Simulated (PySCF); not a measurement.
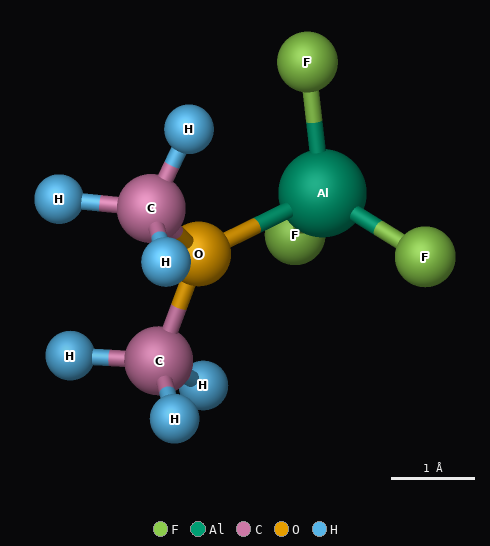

Figure 1. The structure as given in the input (ball-and-stick view, seen at a tilt). Sticks mark near contacts. Bond lengths as drawn: Al–F 1.64 to 1.65 Å, Al–O 1.88 Å, C–H 1.08 to 1.13 Å and C–O 1.41 to 1.42 Å.

# Geometry relaxation, with input and output: C2H6AlF3O

C2H6AlF3O, computed with PBE0-D3(BJ)/def2-SVPD geometry optimisation, gas phase (PySCF 2.14.0).

### What the program printed
```
step   0  E = -696.29534606  max force = 0.022337
step   1  E = -696.29844873  max force = 0.005455
step   2  E = -696.29863030  max force = 0.001216
step   3  E = -696.29866313  max force = 0.000723
step   4  E = -696.29868123  max force = 0.000923
step   5  E = -696.29871309  max force = 0.001584
step   6  E = -696.29876206  max force = 0.002359
step   7  E = -696.29881909  max force = 0.001995
step   8  E = -696.29886609  max force = 0.000778
step   9  E = -696.29890663  max force = 0.000699
step  10  E = -696.29893793  max force = 0.001615
step  11  E = -696.29896235  max force = 0.001698
step  12  E = -696.29897256  max force = 0.000895
step  13  E = -696.29897497  max force = 0.000401
optimisation converged
```

### Trajectory as extended XYZ (Å, eV, eV/Å), 8 of the 14 frames kept, from step=0 to step=13
```
13
Properties=species:S:1:pos:R:3:forces:R:3 step=0 energy=-18947.16145
F     0.2637    1.4680    0.3912    0.4349   0.9177   0.3935
Al   -0.4338    0.1252   -0.2491   -0.2588  -0.0030  -0.1555
F    -0.3290   -0.1457   -1.8759    0.0796  -0.1398  -0.7974
F    -0.3886   -1.2142    0.7037    0.0476  -0.8738   0.5607
C    -3.2313   -0.0738   -0.9229   -0.0442  -0.2814   0.4239
O    -2.2526    0.6091   -0.1480   -0.1185  -0.0768  -0.1688
C    -2.7778    1.4799    0.8226   -1.1486   0.7745  -0.0657
H    -2.6840   -0.7149   -1.6087   -0.0034  -0.1538  -0.2666
H    -3.8327    0.6584   -1.4548   -0.1789   0.2457  -0.2940
H    -3.8787   -0.6707   -0.2578    0.1435   0.0275  -0.0697
H    -1.9567    1.9171    1.3668    0.5178   0.3154   0.1656
H    -3.4168    0.9355    1.5314   -0.0310  -0.1651  -0.0479
H    -3.3962    2.2825    0.3277    0.5599  -0.5870   0.3218
13
Properties=species:S:1:pos:R:3:forces:R:3 step=2 energy=-18947.25081
F     0.2492    1.5328    0.3559   -0.0244  -0.0417  -0.0208
Al   -0.4247    0.1373   -0.2929   -0.0625  -0.0100  -0.0057
F    -0.3047   -0.1402   -1.9457    0.0069   0.0147   0.0516
F    -0.3559   -1.2369    0.6692    0.0118   0.0474  -0.0238
C    -3.2537   -0.0793   -0.9562    0.0141  -0.0020  -0.0096
O    -2.2687    0.6169   -0.1943    0.0381   0.0076  -0.0047
C    -2.7856    1.4618    0.8330    0.0126   0.0090  -0.0072
H    -2.7213   -0.6770   -1.7027   -0.0017  -0.0012  -0.0045
H    -3.9022    0.6514   -1.4584   -0.0056  -0.0007   0.0166
H    -3.8435   -0.7263   -0.2920    0.0080  -0.0074  -0.0018
H    -1.9269    1.9261    1.3281   -0.0073   0.0163  -0.0131
H    -3.3624    0.8597    1.5490   -0.0043   0.0001  -0.0067
H    -3.4223    2.2326    0.3752    0.0145  -0.0322   0.0298
13
Properties=species:S:1:pos:R:3:forces:R:3 step=4 energy=-18947.25220
F     0.2295    1.5532    0.3423    0.0205   0.0474   0.0139
Al   -0.4317    0.1537   -0.3028    0.0164  -0.0184   0.0097
F    -0.3027   -0.1245   -1.9512   -0.0029  -0.0028  -0.0458
F    -0.3410   -1.2134    0.6627    0.0032  -0.0359   0.0246
C    -3.2521   -0.0870   -0.9541   -0.0123  -0.0154   0.0097
O    -2.2694    0.6184   -0.1983   -0.0174   0.0219  -0.0284
C    -2.7838    1.4525    0.8383   -0.0361   0.0244   0.0053
H    -2.7204   -0.6606   -1.7197    0.0008   0.0049  -0.0076
H    -3.9263    0.6378   -1.4298   -0.0047   0.0009   0.0033
H    -3.8153   -0.7584   -0.2908    0.0092  -0.0031  -0.0018
H    -1.9269    1.9383    1.3144    0.0056  -0.0020   0.0064
H    -3.3374    0.8399    1.5636    0.0142  -0.0045   0.0078
H    -3.4453    2.2090    0.3936    0.0034  -0.0175   0.0028
13
Properties=species:S:1:pos:R:3:forces:R:3 step=6 energy=-18947.25440
F     0.2011    1.6330    0.2780    0.0140   0.0347   0.0077
Al   -0.4355    0.2112   -0.3443    0.1213   0.0023   0.0396
F    -0.3152   -0.0759   -1.9914   -0.0220  -0.0147  -0.0568
F    -0.2882   -1.1407    0.6370   -0.0145  -0.0399   0.0157
C    -3.2496   -0.1111   -0.9414   -0.0061  -0.0138   0.0142
O    -2.2754    0.6358   -0.2133   -0.0850   0.0440  -0.0507
C    -2.7888    1.4227    0.8614    0.0013  -0.0280   0.0201
H    -2.7277   -0.5929   -1.7744   -0.0039   0.0057  -0.0001
H    -4.0138    0.5787   -1.3234    0.0020  -0.0016  -0.0038
H    -3.7055   -0.8643   -0.2840   -0.0008  -0.0028   0.0061
H    -1.9448    1.9778    1.2817    0.0046  -0.0088   0.0168
H    -3.2412    0.7654    1.6168    0.0162  -0.0024   0.0156
H    -3.5379    2.1193    0.4653   -0.0272   0.0253  -0.0244
13
Properties=species:S:1:pos:R:3:forces:R:3 step=7 energy=-18947.25595
F     0.1945    1.6795    0.2304   -0.0004  -0.0066  -0.0035
Al   -0.4352    0.2459   -0.3746    0.1026   0.0225   0.0369
F    -0.3360   -0.0500   -2.0229   -0.0192  -0.0144  -0.0183
F    -0.2648   -1.0987    0.6156   -0.0183  -0.0099  -0.0066
C    -3.2481   -0.1240   -0.9311   -0.0022  -0.0069   0.0166
O    -2.2811    0.6532   -0.2244   -0.0665   0.0465  -0.0453
C    -2.7905    1.4052    0.8781    0.0240  -0.0464   0.0095
H    -2.7405   -0.5498   -1.8027   -0.0031   0.0000   0.0053
H    -4.0647    0.5350   -1.2543    0.0016  -0.0008  -0.0042
H    -3.6314   -0.9211   -0.2792   -0.0057  -0.0023   0.0063
H    -1.9595    2.0008    1.2684    0.0028  -0.0064   0.0082
H    -3.1740    0.7204    1.6472    0.0062   0.0005   0.0096
H    -3.5913    2.0626    0.5176   -0.0217   0.0242  -0.0144
13
Properties=species:S:1:pos:R:3:forces:R:3 step=9 energy=-18947.25833
F     0.2120    1.7050    0.1717   -0.0094  -0.0312  -0.0100
Al   -0.4340    0.2705   -0.4133   -0.0359   0.0135  -0.0059
F    -0.3743   -0.0446   -2.0615    0.0066  -0.0029   0.0347
F    -0.2749   -1.0704    0.5854   -0.0007   0.0174  -0.0128
C    -3.2543   -0.1267   -0.9150    0.0027  -0.0052   0.0103
O    -2.2884    0.6834   -0.2439    0.0172   0.0260  -0.0293
C    -2.7791    1.3926    0.8946    0.0214  -0.0212   0.0097
H    -2.7694   -0.5212   -1.8136    0.0000  -0.0060   0.0040
H    -4.1114    0.5007   -1.1927    0.0001   0.0025   0.0011
H    -3.5734   -0.9465   -0.2562   -0.0039   0.0038   0.0012
H    -1.9554    2.0116    1.2641   -0.0020   0.0045  -0.0067
H    -3.0996    0.6793    1.6671   -0.0081   0.0021  -0.0051
H    -3.6205    2.0254    0.5813    0.0121  -0.0031   0.0089
13
Properties=species:S:1:pos:R:3:forces:R:3 step=11 energy=-18947.25985
F     0.2379    1.6976    0.0993    0.0085   0.0089   0.0037
Al   -0.4471    0.2709   -0.4539   -0.0873  -0.0196  -0.0252
F    -0.4159   -0.0845   -2.0936    0.0144   0.0036   0.0168
F    -0.3192   -1.0557    0.5674    0.0102   0.0037   0.0122
C    -3.2726   -0.1145   -0.8954   -0.0094  -0.0027  -0.0077
O    -2.2955    0.7195   -0.2709    0.0560  -0.0111  -0.0138
C    -2.7456    1.3905    0.9062   -0.0123   0.0202   0.0257
H    -2.8150   -0.5137   -1.8060    0.0003  -0.0021  -0.0010
H    -4.1496    0.4959   -1.1477   -0.0004   0.0017   0.0022
H    -3.5533   -0.9311   -0.2152    0.0011   0.0044  -0.0022
H    -1.9150    2.0100    1.2590    0.0007   0.0053  -0.0093
H    -3.0248    0.6524    1.6716   -0.0008   0.0026  -0.0070
H    -3.6069    2.0216    0.6473    0.0189  -0.0146   0.0056
13
Properties=species:S:1:pos:R:3:forces:R:3 step=13 energy=-18947.26019
F     0.2500    1.6661    0.0771    0.0099   0.0145   0.0038
Al   -0.4594    0.2416   -0.4522    0.0106  -0.0206   0.0071
F    -0.4200   -0.1467   -2.0827   -0.0061  -0.0017  -0.0177
F    -0.3505   -1.0643    0.5976    0.0003  -0.0053   0.0174
C    -3.2880   -0.0976   -0.8953   -0.0031   0.0082  -0.0080
O    -2.2931    0.7225   -0.2795   -0.0021  -0.0053   0.0028
C    -2.7229    1.4023    0.9014   -0.0123   0.0056   0.0011
H    -2.8362   -0.5240   -1.7965   -0.0011   0.0037  -0.0014
H    -4.1483    0.5302   -1.1619   -0.0006  -0.0008   0.0009
H    -3.5917   -0.8951   -0.2027    0.0010  -0.0017  -0.0005
H    -1.8770    2.0037    1.2490    0.0018   0.0009  -0.0014
H    -3.0150    0.6686    1.6659    0.0083   0.0016   0.0027
H    -3.5707    2.0518    0.6477   -0.0065   0.0008  -0.0067
```

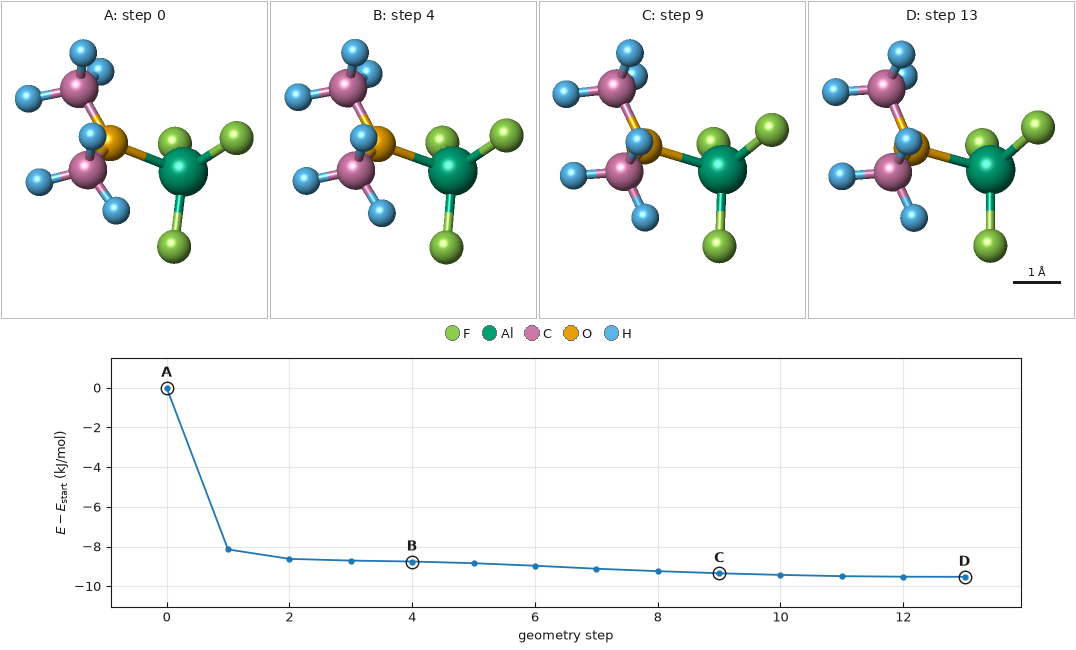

Figure 2. Frames of the relaxation (ball-and-stick view, seen at a tilt) above the curves, on which the letters mark them (steps are counted from 0).

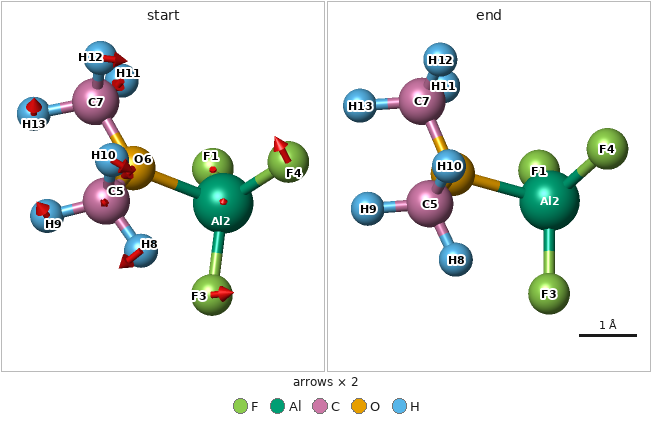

Figure 3. Before (left) and after (right) the relaxation, at one scale (ball-and-stick view, seen at a tilt). The red arrows give the displacements, magnified 2 times. The energy falls by 9.53 kJ/mol in 13 geometry steps. Largest force component: 1.1 eV/Å at the start, 0.021 eV/Å at the end. The largest moves after the best rigid fit, 0.28 Å, are those of F4 and H8. By element the largest moves are H 0.28 Å, F 0.27 Å, O 0.17 Å, C 0.07 Å, Al 0.06 Å. Among the contacts that change: Al2–F4 1.644 → 1.679 Å, C7–H13 1.128 → 1.098 Å, Al2–F3 1.652 → 1.677 Å, O6–C7 1.406 → 1.429 Å. Among the angles that change: Al2–O6–C7 123.8° → 119.0°, H12–C7–H13 108.5° → 110.5°, H11–C7–H12 108.6° → 110.6°. (Atoms are counted from 1 in the order of the input.)

This output came from the following input.

### Input file
```
{"job": {"xc": "PBE0", "basis": "def2-SVPD", "d3": "d3bj", "grid": 2, "kind": "geom", "shake": 0.01}, "charge": 0, "multiplicity": 1, "parts": [{"atoms": "0-3", "charge": 0, "multiplicity": 1}, {"atoms": "4-12", "charge": 0, "multiplicity": 1}]}
F      0.263708     1.468004     0.391216
Al    -0.433838     0.125232    -0.249105
F     -0.328983    -0.145665    -1.875862
F     -0.388612    -1.214167     0.703748
C     -3.231290    -0.073802    -0.922925
O     -2.252630     0.609067    -0.148002
C     -2.777811     1.479892     0.822624
H     -2.683956    -0.714932    -1.608752
H     -3.832676     0.658413    -1.454790
H     -3.878682    -0.670690    -0.257837
H     -1.956657     1.917113     1.366818
H     -3.416761     0.935513     1.531398
H     -3.396244     2.282522     0.327753
```

The first line tells a small driver script what to run in PySCF; the rest is the geometry in Å.

Command:
```bash
OMP_NUM_THREADS=1 python <driver script> task.json out
```

### Results in brief

| quantity | value |
| --- | --- |
| outcome | converged |
| total energy | −696.298975 hartree |
| dipole moment | 6.27 D |
| point group | Cs |
| hardware | 1 CPU thread, shared host |
| wall time | 4.2 min |
| peak memory | 0.89 GiB |

Hardware: one thread of Arm Neoverse V2. The machine was shared with other jobs.
